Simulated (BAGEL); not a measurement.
# C4H4N− (SMILES [H]/N=C/CC#[C-]) at HF/6-31G(d) (density fitting with qzvpp-jkfit, spherical functions)

Aim: the energy change on altering one bond length of C4H4N− at HF/6-31G* (density fitting with qzvpp-jkfit, spherical functions), from 2 runs. 

The results are computed with BAGEL 1.2.2.

4 further runs of the same task are left out: 2 that didn't finish, 2 set aside as unsound or not needed.

**1. Starting point**

C4H4N− has 9 atoms, charge -1, and is taken as a singlet. SMILES: `[H]/N=C/CC#[C-]`. The shape is that of a GFN2-xTB optimisation. This is one conformer, not always the lowest.

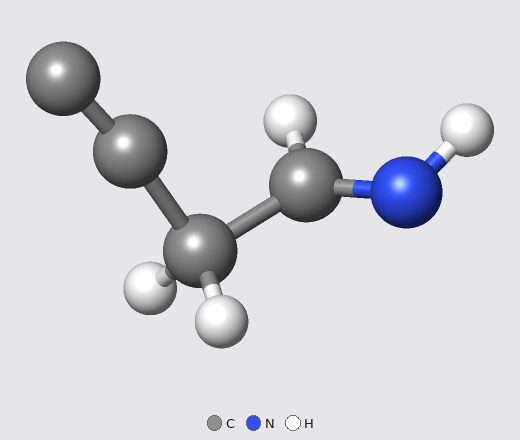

Viewed from a chosen angle; carbon grey, nitrogen blue, hydrogen white.

**2. A single-point energy at HF/6-31G(d) (density fitting with qzvpp-jkfit, spherical functions)**

File input.json:

```json
{ "bagel": [

{
  "title": "molecule",
  "basis": "6-31gs.json",
  "df_basis": "qzvpp-jkfit",
  "angstrom": true,
  "geometry": [
    { "atom": "C", "xyz": [   -1.252450,    2.100410,    1.112140 ] },
    { "atom": "C", "xyz": [   -0.525510,    1.144620,    0.873760 ] },
    { "atom": "C", "xyz": [    0.430190,   -0.012380,    0.746630 ] },
    { "atom": "C", "xyz": [   -0.039260,   -0.587920,   -0.511680 ] },
    { "atom": "N", "xyz": [    0.590680,   -0.448980,   -1.621030 ] },
    { "atom": "H", "xyz": [    1.471930,    0.324080,    0.681130 ] },
    { "atom": "H", "xyz": [    0.309690,   -0.698300,    1.600290 ] },
    { "atom": "H", "xyz": [   -1.038730,   -1.059090,   -0.447870 ] },
    { "atom": "H", "xyz": [    0.053450,   -0.762440,   -2.433370 ] }
  ]
},
{
  "title": "hf",
  "charge": -1
},
{
  "title": "print",
  "file": "orbitals.molden",
  "orbitals": true
}

]}
```

The basis set 6-31G* is read from a file made from the Basis Set Exchange's data (not shown).

On the command line:

```
$ BAGEL_NUM_THREADS=1 BAGEL input.json > input.out
```

What it wrote:

```text
* using 1 threads per process

  ===============================================================
  ===============================================================

  *** Geometry ***

  { "atom" : "C", "xyz" : [     -2.366787,      3.969200,      2.101640 ] },
  { "atom" : "C", "xyz" : [     -0.993070,      2.163018,      1.651167 ] },
  { "atom" : "C", "xyz" : [      0.812941,     -0.023395,      1.410926 ] },
  { "atom" : "C", "xyz" : [     -0.074191,     -1.111008,     -0.966935 ] },
  { "atom" : "N", "xyz" : [      1.116223,     -0.848449,     -3.063303 ] },
  { "atom" : "H", "xyz" : [      2.781545,      0.612422,      1.287149 ] },
  { "atom" : "H", "xyz" : [      0.585229,     -1.319596,      3.024110 ] },
  { "atom" : "H", "xyz" : [     -1.962915,     -2.001390,     -0.846352 ] },
  { "atom" : "H", "xyz" : [      0.101006,     -1.440803,     -4.598403 ] },

  Number of auxiliary basis functions:      449

  Since a DF basis is specified, we compute 2- and 3-index integrals:
    o Being stored without compression. Storage requirement is 0.022 GB

  Number of basis functions:       78
  Number of electrons      :       35

    * METHOD: MOLECULE                             0.51

  *** RHF ***

  === Nuclear Repulsion ===
   134.5092863320

      * DIIS with orbital gradients will be used.

  === RHF iteration (6-31gs.json) ===
      0       -207.84613842          0.02109683           0.09
      1       -208.02918728          0.01218938           0.09
      2       -208.08880041          0.00278795           0.09
      3       -208.09288873          0.00116100           0.09
      4       -208.09357299          0.00025752           0.11
      5       -208.09362574          0.00013380           0.09
      6       -208.09363928          0.00004593           0.09
      7       -208.09364193          0.00001224           0.09
      8       -208.09364209          0.00000509           0.09
      9       -208.09364211          0.00000305           0.10
     10       -208.09364212          0.00000114           0.11
     11       -208.09364212          0.00000045           0.11
     12       -208.09364212          0.00000026           0.09
     13       -208.09364212          0.00000013           0.08
     14       -208.09364212          0.00000005           0.08
     15       -208.09364212          0.00000002           0.08
     16       -208.09364212          0.00000001           0.08
     17       -208.09364212          0.00000001           0.08
    * SCF iteration converged.

    * Permanent dipole moment:
           (   -1.043589,     3.021103,     1.070928) a.u.

    * METHOD: HF                                   1.94

    * METHOD: PRINT                                0.01

  ===============================================================
```

Run time: 2.9 s. Hardware: 1 thread of Intel Xeon at 2.50GHz (Skylake/Cascade Lake), shared host; peak memory 0.099 GiB.

**3. The distorted shape, same level**

File hf.json:

```json
{ "bagel" : [

{
  "title" : "molecule",
  "basis" : "6-31gs.json",
  "df_basis" : "qzvpp-jkfit",
  "angstrom" : "true",
  "geometry" : [
    { "atom" : "C", "xyz" : [   -1.192205,    2.443339,    0.685348 ] },
    { "atom" : "C", "xyz" : [   -0.465265,    1.487549,    0.446968 ] },
    { "atom" : "C", "xyz" : [    0.490435,    0.330549,    0.319838 ] },
    { "atom" : "C", "xyz" : [    0.020985,   -0.244991,   -0.938472 ] },
    { "atom" : "N", "xyz" : [    0.650925,   -0.106051,   -2.047822 ] },
    { "atom" : "H", "xyz" : [    1.532175,    0.667009,    0.254338 ] },
    { "atom" : "H", "xyz" : [    0.309690,   -0.698300,    1.600290 ] },
    { "atom" : "H", "xyz" : [   -0.978485,   -0.716161,   -0.874662 ] },
    { "atom" : "H", "xyz" : [    0.113695,   -0.419511,   -2.860162 ] }
  ]
},
{
  "title" : "hf",
  "charge" : -1
},
{
  "title" : "print",
  "file" : "orbitals.molden",
  "orbitals" : "true"
}

]}
```

The basis set 6-31G* is read from a file made from the Basis Set Exchange's data (not shown).

On the command line:

```
$ BAGEL_NUM_THREADS=1 BAGEL hf.json > hf.out
```

What it wrote:

```text
* using 1 threads per process

  ===============================================================
  ===============================================================

  *** Geometry ***

  { "atom" : "C", "xyz" : [     -2.252941,      4.617242,      1.295120 ] },
  { "atom" : "C", "xyz" : [     -0.879223,      2.811060,      0.844647 ] },
  { "atom" : "C", "xyz" : [      0.926788,      0.624647,      0.604406 ] },
  { "atom" : "C", "xyz" : [      0.039656,     -0.462966,     -1.773455 ] },
  { "atom" : "N", "xyz" : [      1.230070,     -0.200407,     -3.869823 ] },
  { "atom" : "H", "xyz" : [      2.895391,      1.260464,      0.480629 ] },
  { "atom" : "H", "xyz" : [      0.585229,     -1.319596,      3.024110 ] },
  { "atom" : "H", "xyz" : [     -1.849069,     -1.353348,     -1.652872 ] },
  { "atom" : "H", "xyz" : [      0.214852,     -0.792761,     -5.404923 ] },

  Number of auxiliary basis functions:      449

  Since a DF basis is specified, we compute 2- and 3-index integrals:
    o Being stored without compression. Storage requirement is 0.022 GB

  Number of basis functions:       78
  Number of electrons      :       35

    * METHOD: MOLECULE                             0.49

  *** RHF ***

  === Nuclear Repulsion ===
   132.7005924258

      * DIIS with orbital gradients will be used.

  === RHF iteration (6-31gs.json) ===
      0       -207.73869297          0.02182845           0.10
      1       -207.93918072          0.01306726           0.09
      2       -208.01022317          0.00289058           0.10
      3       -208.01472336          0.00138421           0.12
      4       -208.01565785          0.00026783           0.10
      5       -208.01571947          0.00014398           0.10
      6       -208.01573535          0.00005282           0.10
      7       -208.01573917          0.00001466           0.08
      8       -208.01573951          0.00000628           0.11
      9       -208.01573958          0.00000293           0.08
     10       -208.01573959          0.00000141           0.08
     11       -208.01573959          0.00000073           0.08
     12       -208.01573959          0.00000030           0.08
     13       -208.01573959          0.00000014           0.09
     14       -208.01573959          0.00000006           0.10
     15       -208.01573959          0.00000002           0.10
     16       -208.01573959          0.00000001           0.10
    * SCF iteration converged.

    * Permanent dipole moment:
           (   -0.922321,     2.561658,     1.450303) a.u.

    * METHOD: HF                                   1.89

    * METHOD: PRINT                                0.02

  ===============================================================
```

Run time: 2.8 s. Hardware: 1 thread of Intel Xeon at 2.50GHz (Skylake/Cascade Lake), shared host; peak memory 0.099 GiB.

**4. Outcome**

Level: HF/6-31G* (density fitting with qzvpp-jkfit, spherical functions).

| quantity | value |
| --- | --- |
| first shape: total energy | -208.09364 Eh |
| first shape: HOMO energy | -2.80 eV |
| first shape: LUMO energy | 9.01 eV |
| first shape: HOMO–LUMO gap (to an unbound level, set by the basis) | 11.81 eV |
| distorted shape: total energy | -208.01574 Eh |
| distorted shape: HOMO energy | -3.02 eV |
| distorted shape: LUMO energy | 7.55 eV |
| distorted shape: HOMO–LUMO gap (to an unbound level, set by the basis) | 10.57 eV |
| energy change with the C3–H7 bond stretched from 1.102 to 1.653 Å | 2.120 eV |

In words: With the C3–H7 bond stretched from 1.102 to 1.653 Å the energy rises by 2.12 eV (49 kcal/mol). The first shape isn't relaxed at this level, so the change isn't measured from a minimum.
